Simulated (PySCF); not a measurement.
BH₃F₆: geometry relaxation

The run: geometry relaxation of BH₃F₆, SMILES FB(F)F.F.F.F. Method and program: PBE0-D3(BJ)/def2-SVPD geometry optimisation, gas phase (PySCF 2.14.0).

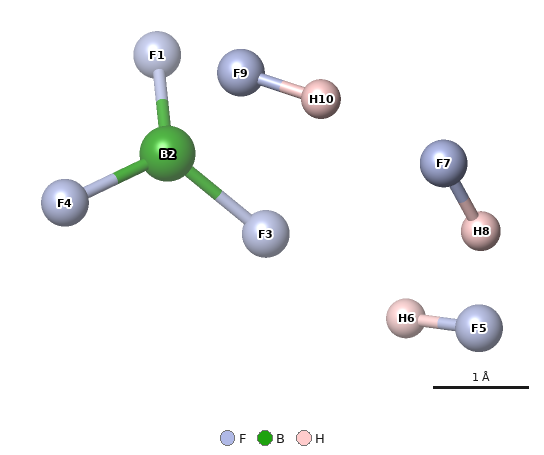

The input geometry (ball-and-stick view, seen at a tilt; atoms are numbered from 1 in the order of the input). Bond lengths as drawn: B–F 1.31 to 1.35 Å and F–H 0.95 to 0.98 Å.

The input
```
{"job": {"xc": "PBE0", "basis": "def2-SVPD", "d3": "d3bj", "grid": 2, "kind": "geom", "shake": 0.01}, "charge": 0, "multiplicity": 1, "parts": [{"atoms": "0-3", "charge": 0, "multiplicity": 1}, {"atoms": "4-5", "charge": 0, "multiplicity": 1}, {"atoms": "6-7", "charge": 0, "multiplicity": 1}, {"atoms": "8-9", "charge": 0, "multiplicity": 1}]}
F      0.612524     0.119735     1.181254
B     -0.570508     0.381769     0.613486
F     -1.290123    -0.690089     0.205305
F     -0.733098     1.493490    -0.060776
F     -3.330039    -2.212994     0.450218
H     -2.529814    -1.891648     0.063245
F     -3.599468    -0.681694     2.391628
H     -3.756329    -1.378431     1.758229
F     -1.616192     0.737399     2.152004
H     -2.440735     0.260831     2.373277
```

The first line tells a small driver script what to run in PySCF; the rest is the geometry in Å.

Run on 1 CPU thread, shared host.

Run as:
```bash
OMP_NUM_THREADS=1 python <driver script> task.json out
```

What the program printed
```
step   0  E = -624.88684084  max force = 0.014038
step   1  E = -624.89012663  max force = 0.005878
step   2  E = -624.87833443  max force = 0.023633
step   3  E = -624.89044571  max force = 0.008110
step   4  E = -624.89065488  max force = 0.007793
step   5  E = -624.89146951  max force = 0.002497
step   6  E = -624.89165077  max force = 0.002198
step   7  E = -624.89168747  max force = 0.003161
step   8  E = -624.89182151  max force = 0.001827
step   9  E = -624.89183446  max force = 0.002841
step  10  E = -624.89195082  max force = 0.001336
step  11  E = -624.89198431  max force = 0.001535
step  12  E = -624.89202772  max force = 0.000911
step  13  E = -624.89206448  max force = 0.000722
step  14  E = -624.89212404  max force = 0.000759
step  15  E = -624.89221924  max force = 0.000779
step  16  E = -624.89236313  max force = 0.000845
step  17  E = -624.89239187  max force = 0.001141
step  18  E = -624.89242346  max force = 0.004238
step  19  E = -624.89267508  max force = 0.005619
step  20  E = -624.89286444  max force = 0.003938
step  21  E = -624.89320550  max force = 0.003242
step  22  E = -624.89313304  max force = 0.004910
step  23  E = -624.89325040  max force = 0.003106
step  24  E = -624.89336198  max force = 0.002397
step  25  E = -624.89344781  max force = 0.001756
step  26  E = -624.89344958  max force = 0.002107
step  27  E = -624.89350986  max force = 0.000842
step  28  E = -624.89352089  max force = 0.000711
step  29  E = -624.89354427  max force = 0.000943
step  30  E = -624.89358038  max force = 0.000720
step  31  E = -624.89359058  max force = 0.000824
step  32  E = -624.89359504  max force = 0.000255
optimisation converged
```

Trajectory as extended XYZ (Å, eV, eV/Å), 10 of the 33 frames kept, from step=0 to step=32
```
10
Properties=species:S:1:pos:R:3:forces:R:3 step=0 energy=-17004.03705
F     0.6125    0.1197    1.1812   -0.6240   0.1651  -0.0766
B    -0.5705    0.3818    0.6135    0.7219  -0.4575   0.3628
F    -1.2901   -0.6901    0.2053   -0.0897  -0.3284  -0.2027
F    -0.7331    1.4935   -0.0608   -0.1639   0.4802  -0.0793
F    -3.3300   -2.2130    0.4502    0.1989  -0.1450  -0.3388
H    -2.5298   -1.8917    0.0633   -0.4185   0.0477   0.4249
F    -3.5995   -0.6817    2.3916   -0.4662  -0.1740   0.2213
H    -3.7563   -1.3784    1.7582    0.5224   0.3752  -0.0504
F    -1.6162    0.7374    2.1520   -0.3799  -0.0022   0.3389
H    -2.4407    0.2608    2.3733    0.6992   0.0388  -0.6003
10
Properties=species:S:1:pos:R:3:forces:R:3 step=4 energy=-17004.14083
F     0.5657    0.1669    1.2646   -0.0687  -0.2507  -0.1272
B    -0.5897    0.3752    0.6611   -0.3476   0.2750   0.1847
F    -1.3204   -0.6986    0.2201    0.4008  -0.0859  -0.0379
F    -0.8010    1.5079    0.0160    0.0649   0.0672  -0.1649
F    -3.3262   -2.2253    0.4445   -0.0862  -0.1377  -0.0665
H    -2.5370   -1.8239    0.1306    0.0141   0.0633   0.0581
F    -3.6017   -0.7009    2.3577   -0.1856   0.0533   0.2372
H    -3.6551   -1.3731    1.6833    0.1334   0.0284  -0.1055
F    -1.6370    0.7294    2.1617    0.0651   0.0948   0.1585
H    -2.4335    0.2039    2.2995    0.0098  -0.1076  -0.1365
10
Properties=species:S:1:pos:R:3:forces:R:3 step=7 energy=-17004.16893
F     0.5384    0.1610    1.2623    0.0370   0.0711   0.0317
B    -0.6275    0.3924    0.6805    0.1521  -0.0228   0.0391
F    -1.2677   -0.7256    0.2021   -0.1251  -0.0237  -0.0251
F    -0.8296    1.5131    0.0058   -0.0631  -0.0001   0.0308
F    -3.3223   -2.2110    0.4499   -0.0288  -0.0102   0.0078
H    -2.5277   -1.8075    0.1475    0.0460   0.0426   0.0073
F    -3.6097   -0.6925    2.3805   -0.0278   0.0106   0.0245
H    -3.6330   -1.3480    1.6838   -0.0020  -0.0349  -0.0306
F    -1.6415    0.7101    2.1621    0.1188   0.0069  -0.1625
H    -2.4358    0.1643    2.2590   -0.1072  -0.0394   0.0771
10
Properties=species:S:1:pos:R:3:forces:R:3 step=11 energy=-17004.17701
F     0.5473    0.2327    1.2444    0.0105  -0.0044  -0.0402
B    -0.6365    0.3867    0.6717    0.0283   0.0009   0.0101
F    -1.2171   -0.7715    0.1906    0.0313   0.0128   0.0105
F    -0.9062    1.4862   -0.0184   -0.0327  -0.0283   0.0131
F    -3.2963   -2.1603    0.4642   -0.0185  -0.0235  -0.0205
H    -2.4907   -1.7514    0.1848    0.0148   0.0170   0.0064
F    -3.6344   -0.6961    2.3977    0.0317   0.0419  -0.0006
H    -3.6427   -1.3458    1.6891   -0.0106  -0.0068  -0.0025
F    -1.6363    0.6451    2.1270   -0.0789  -0.0263   0.0005
H    -2.4564    0.1274    2.2513    0.0240   0.0165   0.0232
10
Properties=species:S:1:pos:R:3:forces:R:3 step=14 energy=-17004.18081
F     0.5647    0.2981    1.2084    0.0110   0.0060   0.0255
B    -0.6381    0.3735    0.6642   -0.0188  -0.0380  -0.0309
F    -1.1614   -0.8273    0.2235    0.0101  -0.0060   0.0296
F    -0.9880    1.4354   -0.0463   -0.0116   0.0330  -0.0095
F    -3.2912   -2.1363    0.4508    0.0241   0.0390  -0.0022
H    -2.4714   -1.7304    0.2007   -0.0373  -0.0312   0.0006
F    -3.6429   -0.6874    2.3982   -0.0156  -0.0273  -0.0366
H    -3.6543   -1.3352    1.6859    0.0001   0.0320   0.0193
F    -1.6307    0.6174    2.1341    0.0137  -0.0067   0.0120
H    -2.4613    0.1178    2.2638    0.0243  -0.0008  -0.0079
10
Properties=species:S:1:pos:R:3:forces:R:3 step=18 energy=-17004.18896
F     0.5899    0.4237    1.1639   -0.1017  -0.1140  -0.0193
B    -0.6374    0.3334    0.6785   -0.1478   0.1652  -0.0202
F    -1.0860   -0.9307    0.3498    0.2179   0.0184   0.0367
F    -1.1282    1.3160   -0.0689    0.0225  -0.0486  -0.0515
F    -3.3069   -2.0801    0.4086   -0.0851  -0.0739  -0.0230
H    -2.4499   -1.7439    0.1926    0.0193   0.0448   0.0225
F    -3.6642   -0.6554    2.3726   -0.0041   0.0181   0.0574
H    -3.6806   -1.2949    1.6573    0.0264   0.0092  -0.0610
F    -1.5931    0.5831    2.1786    0.0460  -0.0458   0.0760
H    -2.4376    0.1057    2.2871    0.0065   0.0265  -0.0177
10
Properties=species:S:1:pos:R:3:forces:R:3 step=21 energy=-17004.21024
F     0.5298    0.6120    1.0679   -0.0659  -0.0854  -0.0284
B    -0.7020    0.2636    0.7293   -0.0186   0.1005  -0.0755
F    -0.9315   -1.0913    0.5586   -0.0460   0.1267  -0.0093
F    -1.4165    1.0520   -0.0812    0.0388  -0.1667   0.1371
F    -3.3067   -1.9793    0.3299    0.0157  -0.0234  -0.0369
H    -2.3971   -1.7428    0.2136    0.0612   0.0019   0.0170
F    -3.6599   -0.6000    2.3150   -0.0858   0.0731   0.1379
H    -3.6967   -1.2065    1.5722    0.0678  -0.0210  -0.1089
F    -1.5266    0.5048    2.2663   -0.0442  -0.0439  -0.0353
H    -2.4162    0.0915    2.3241    0.0772   0.0382   0.0022
10
Properties=species:S:1:pos:R:3:forces:R:3 step=25 energy=-17004.21683
F     0.5070    0.6010    1.0405    0.0479   0.0054  -0.0261
B    -0.7278    0.2439    0.7335   -0.0093   0.0298   0.0268
F    -0.9362   -1.1131    0.5662   -0.0259  -0.0108  -0.0250
F    -1.4810    1.0145   -0.0510   -0.0018  -0.0185  -0.0322
F    -3.2864   -1.9661    0.3236    0.0073  -0.0107  -0.0190
H    -2.3680   -1.7459    0.2264    0.0150  -0.0039   0.0064
F    -3.6828   -0.5785    2.2978    0.0287   0.0564   0.0334
H    -3.6805   -1.1724    1.5394   -0.0033  -0.0012  -0.0135
F    -1.5124    0.4784    2.2790   -0.0617  -0.0404   0.0903
H    -2.4141    0.0972    2.3476    0.0031  -0.0060  -0.0410
10
Properties=species:S:1:pos:R:3:forces:R:3 step=28 energy=-17004.21882
F     0.5017    0.6078    1.0265    0.0085   0.0020  -0.0044
B    -0.7344    0.2366    0.7407    0.0165  -0.0070   0.0111
F    -0.9302   -1.1233    0.5745   -0.0029   0.0002  -0.0167
F    -1.5069    0.9950   -0.0378   -0.0026  -0.0027   0.0197
F    -3.2795   -1.9584    0.3214   -0.0023  -0.0205  -0.0184
H    -2.3570   -1.7504    0.2314    0.0012   0.0042   0.0118
F    -3.6899   -0.5545    2.2811    0.0089   0.0365   0.0121
H    -3.6847   -1.1533    1.5257    0.0011   0.0043  -0.0107
F    -1.5022    0.4518    2.3012   -0.0265  -0.0115  -0.0103
H    -2.4150    0.0926    2.3455   -0.0019  -0.0055   0.0057
10
Properties=species:S:1:pos:R:3:forces:R:3 step=32 energy=-17004.22084
F     0.5125    0.5767    1.0450    0.0030  -0.0054   0.0014
B    -0.7277    0.2125    0.7668    0.0038  -0.0131  -0.0036
F    -0.9191   -1.1413    0.5414    0.0050   0.0084   0.0087
F    -1.5155    0.9978    0.0295    0.0064  -0.0048   0.0031
F    -3.2713   -1.9685    0.3426   -0.0023   0.0028   0.0018
H    -2.3464   -1.7648    0.2537   -0.0066   0.0022  -0.0012
F    -3.7242   -0.4543    2.2102   -0.0068  -0.0099  -0.0062
H    -3.7063   -1.0879    1.4822    0.0004   0.0120   0.0015
F    -1.4730    0.3590    2.3353   -0.0086  -0.0008  -0.0077
H    -2.4172    0.0797    2.3428    0.0058   0.0086   0.0021
```

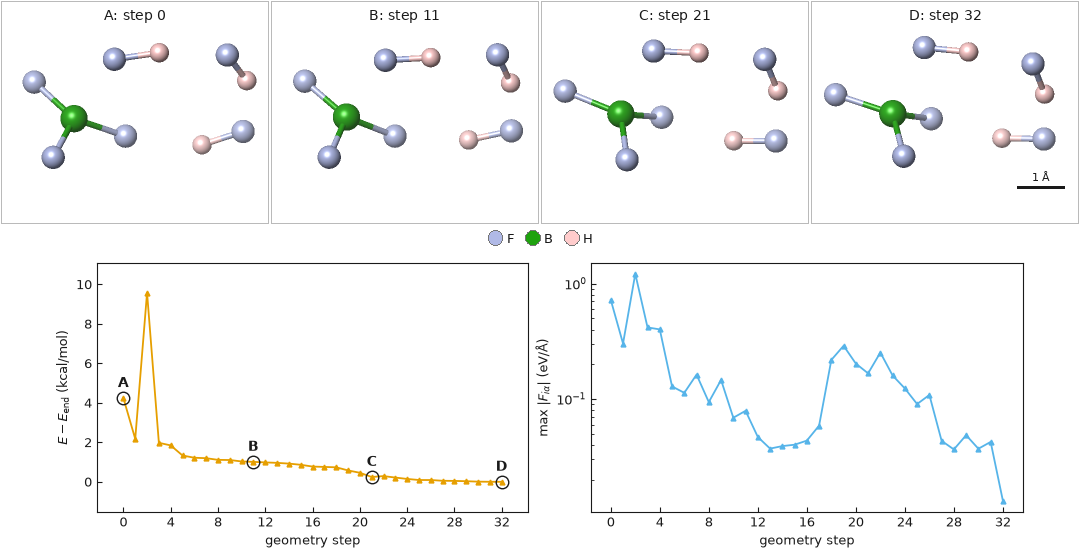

Frames of the relaxation (ball-and-stick view, seen at a tilt) above the curves, on which the letters mark them (steps are counted from 0).

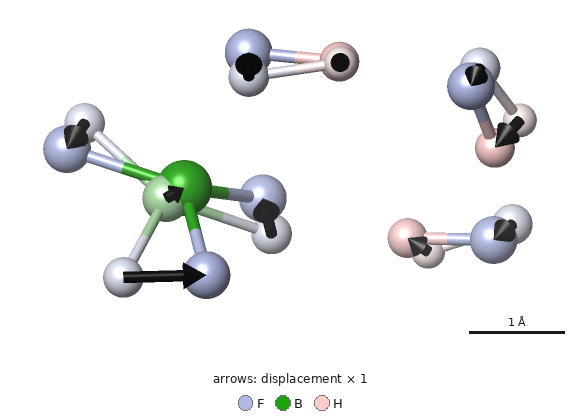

Start (faint) and end (solid) with the displacements as black arrows, at true length (ball-and-stick view, seen at a tilt). The two geometries are laid on each other by the best rigid fit. The energy falls by 4.24 kcal/mol in 32 geometry steps. The largest force component goes from 0.72 to 0.013 eV/Å. The largest move after the best rigid fit is that of F4, 0.87 Å. By element the largest moves are F 0.87 Å, H 0.45 Å, B 0.23 Å. Distances before and after: B2–F3 1.354 → 1.386 Å, B2–F4 1.310 → 1.334 Å, F1–B2 1.338 → 1.322 Å, F7–H8 0.955 → 0.965 Å. Among the angles that change: F3–B2–F4 116.8° → 113.8°. (Atoms are counted from 1 in the order of the input.)

Summary

- outcome: converged
- total energy: −624.893595 hartree
- dipole moment: 1.82 D
- point group: C1
- wall time: 6.5 min
- peak memory: 0.82 GiB

Hardware used: one thread of Arm Neoverse V2. The machine was shared with other jobs.
